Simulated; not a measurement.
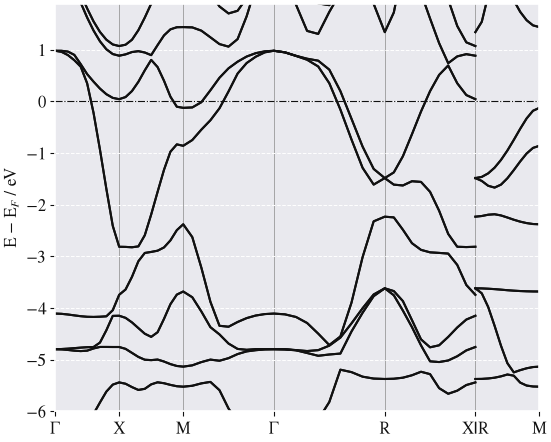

Band structure. Energies are counted from the Fermi level.

What lattice type does the k path imply?

Answer. A simple cubic lattice: the path Γ–X–M–Γ–R–X|R–M runs through the special points of its Brillouin zone.

Structure: ScAu, space group Pm-3m, 2 atoms in the cell, CsCl type.

Computed with an electronic-structure code: DFT r2SCAN, spin-orbit coupling, plane waves, PAW, 8×8×8 k mesh, 500 eV cutoff, Gaussian smearing of 0.05 eV.

Does this material conduct, going by its bands?

Answer. A metal: 4 spinor bands cross the Fermi level along this path (the two partners of a degenerate pair count as two).

Which levels at M lie nearest to the Fermi level?

Answer. At M the nearest levels lie 0.12 eV below and 1.44 eV above the Fermi level.

On which lines of the path do bands cross the Fermi level?

Answer. Bands cross the Fermi level on Γ–X, X–M, M–Γ, Γ–R and R–X, and not on R–M.

Run time: the r2SCAN single point with spin-orbit coupling behind this (2 atoms in its input) took 39 s (wall time) on 4 threads of Intel Xeon Platinum 8259CL (Skylake/Cascade Lake), with a peak memory of 0.79 GiB. The host was shared, and the program was a development build.
